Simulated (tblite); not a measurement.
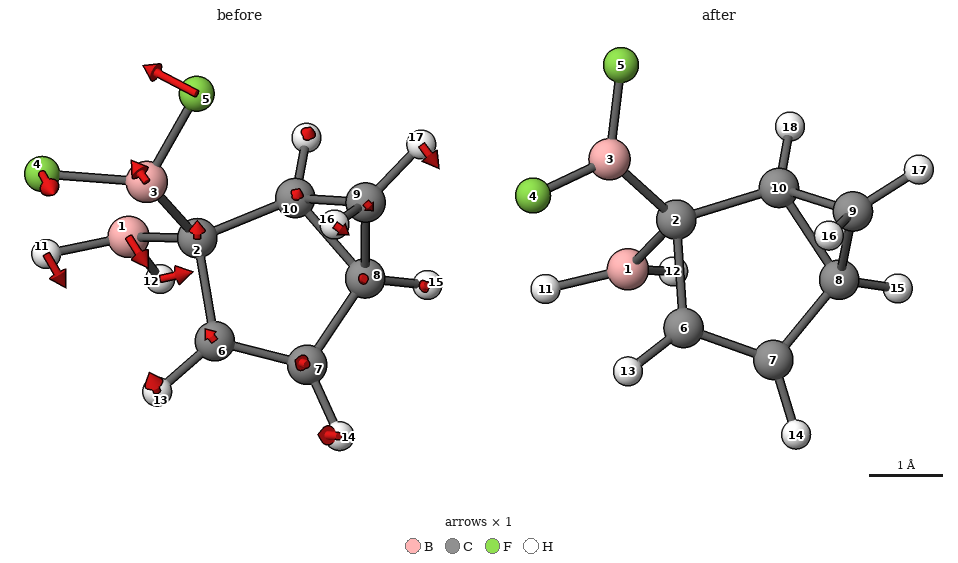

The structure of C₆H₈B₂F₂ before (left) and after (right) a relaxation, at one scale. The red arrows give the displacements, at their true length.

A ball-and-stick model, seen at a tilt.

All numbers below come from tblite, GFN2-xTB geometry optimisation, gas phase. 

**Describe what moved and what it gained.**

After 76 geometry steps the energy has fallen by 1.749 eV. The atom that moves furthest after the best rigid fit is F5 (0.95 Å). By element the largest moves are F 0.95 Å, H 0.57 Å, B 0.55 Å, C 0.29 Å. Some distances before and after: B1–C6 2.457 → 1.849 Å, B3–F5 1.470 → 1.325 Å, B3–F4 1.451 → 1.325 Å, C8–C10 1.474 → 1.523 Å. Among the angles between lasting bonds that change: B1–C2–C6 105.4° → 72.7°, B3–C2–C10 110.7° → 120.8°, C2–B3–F5 115.4° → 123.0°. Among other motions, torsion angles change about C2–C6 by about 20°.
